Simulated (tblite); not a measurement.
Energy and gradient calculation of SiF₄

- system: SiF₄
- method: IPEA1-xTB, U-SCC (tblite 0.8.0)

A bond length was changed on purpose from its optimised value.

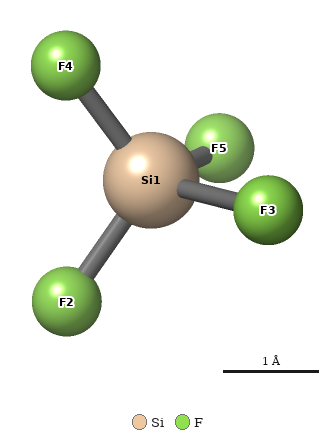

Figure 1. The structure as given in the input (ball-and-stick view, seen at a tilt; atoms are numbered from 1 in the order of the input). Bond lengths as drawn: F–Si 1.57 to 1.80 Å.

**Input (job.py)**
```python
"""IPEA1-xTB energy and gradient"""
import json
import numpy as np
from tblite.interface import Calculator
from tblite.interface import symbols_to_numbers

symbols = list(map(str, np.loadtxt("input.xyz", skiprows=2, usecols=0, dtype=str, ndmin=1)))
numbers = np.array(symbols_to_numbers(symbols))
positions = np.loadtxt("input.xyz", skiprows=2, usecols=(1, 2, 3), ndmin=2) / 0.52917721

xtb = Calculator("IPEA1-xTB", numbers, positions, charge=0, uhf=0)
xtb.set("accuracy", 0.1)
xtb.add("spin-polarization", 1.0)
wfn = xtb.singlepoint()

print(f"Total energy: {wfn.get('energy') * 627.5095:.8f} kcal/mol")
eps = np.atleast_2d(wfn.get("orbital-energies")) * 27.211386
occ = np.atleast_2d(wfn.get("orbital-occupations"))
filled = occ.sum(axis=0) if eps.shape[0] == 1 else occ[0]
homo = np.nonzero(filled > 0.5)[0].max()
print("  MO   occupation   energy/eV")
for i in range(max(0, homo - 4), min(eps.shape[1], homo + 5)):
    print(f"{i + 1:4d} {filled[i]:10.4f} {eps[0, i]:12.4f}")
mu = wfn.get("dipole") * 2.541746
print(f"Dipole moment: {np.linalg.norm(mu):.4f} D, components " + " ".join(f"{c:.4f}" for c in mu))
q = wfn.get("charges")
g = wfn.get("gradient")
print("atom     charge      dE/dx        dE/dy        dE/dz   (Eh/bohr)")
for i, s in enumerate(symbols):
    print(f"{s:<2}{i + 1:<3} {q[i]:9.4f} {g[i, 0]:12.7f} {g[i, 1]:12.7f} {g[i, 2]:12.7f}")
print(f"gradient norm {np.linalg.norm(g):.6f} Eh/bohr")
out = {k: np.asarray(wfn.get(k)).tolist() for k in ("energy", "gradient", "charges", "dipole", "orbital-energies", "orbital-occupations")}
out.update(symbols=symbols, positions=(positions * 0.529177210903).tolist())
json.dump(out, open("results.json", "w"))
```

**File input.xyz**
```
5
SiF4
Si    -0.221775    -0.001177     0.079065
F     -0.208915    -0.019877     1.644955
F      1.473030     0.010450    -0.529820
F     -0.966935     1.280643    -0.424585
F     -0.959695    -1.276107    -0.451925
```

Launch command:
```bash
python job.py
```

**Log**
```
------------------------------------------------------------
  cycle        total energy    energy error   density error
------------------------------------------------------------
      1     -23.35520393232  -2.3403373E+01   4.7293922E-01
      2     -23.64188046287  -2.8667653E-01   3.1642847E-01
      3     -23.66869861590  -2.6818153E-02   1.8507044E-01
      4     -23.77698799972  -1.0828938E-01   3.8317706E-02
      5     -23.78308282432  -6.0948246E-03   2.3036874E-02
      6     -23.78672806877  -3.6452444E-03   1.2032371E-02
      7     -23.78791258409  -1.1845153E-03   1.7124972E-03
      8     -23.78793081406  -1.8229962E-05   8.0726602E-04
      9     -23.78793594505  -5.1309947E-06   3.2406004E-05
     10     -23.78793595338  -8.3294189E-09   1.1597586E-06
------------------------------------------------------------

 total:                                   0.010 sec
Total energy: -14927.15579614 kcal/mol
  MO   occupation   energy/eV
  12     1.0000     -15.3449
  13     1.0000     -15.2313
  14     1.0000     -14.6990
  15     1.0000     -14.4320
  16     1.0000     -14.4310
  17     0.0000      -5.7385
  18     0.0000      -2.5479
  19     0.0000      -2.4235
  20     0.0000      -2.4136
Dipole moment: 1.2160 D, components -1.1471 -0.0031 0.4037
atom     charge      dE/dx        dE/dy        dE/dz   (Eh/bohr)
Si1      0.6070   -0.0501106   -0.0002604    0.0177531
F 2     -0.1262   -0.0048842   -0.0003831    0.0224584
F 3     -0.2288    0.0848393    0.0005773   -0.0303629
F 4     -0.1259   -0.0149895    0.0167633   -0.0048153
F 5     -0.1260   -0.0148551   -0.0166970   -0.0050333
gradient norm 0.111930 Eh/bohr
```

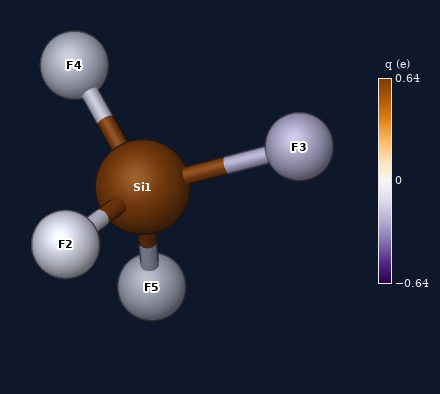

Figure 2. Mulliken charges, as the colour of each atom (ball-and-stick view, seen at a tilt; atoms are numbered from 1 in the order of the input). By element: Si +0.61 and F −0.23 to −0.13 e.

**Results in brief**

```json
{"quantity": "outcome", "value": "converged"}
{"quantity": "total energy", "value": "−23.787936 hartree"}
{"quantity": "basis functions", "value": "29"}
{"quantity": "largest force", "value": "4.634 eV/Å"}
{"quantity": "HOMO", "value": "−14.43 eV"}
{"quantity": "LUMO", "value": "−5.74 eV"}
{"quantity": "dipole moment", "value": "1.22 D"}
{"quantity": "hardware", "value": "1 thread of Intel Xeon @ 2.70GHz, 189 GiB of memory available, shared host"}
{"quantity": "peak memory", "value": "0.068 GiB"}
```

The tblite run behind this (5 atoms in its input) took 0.28 s of wall time on one thread of Intel Xeon at 2.7 GHz. The machine was shared with other jobs.
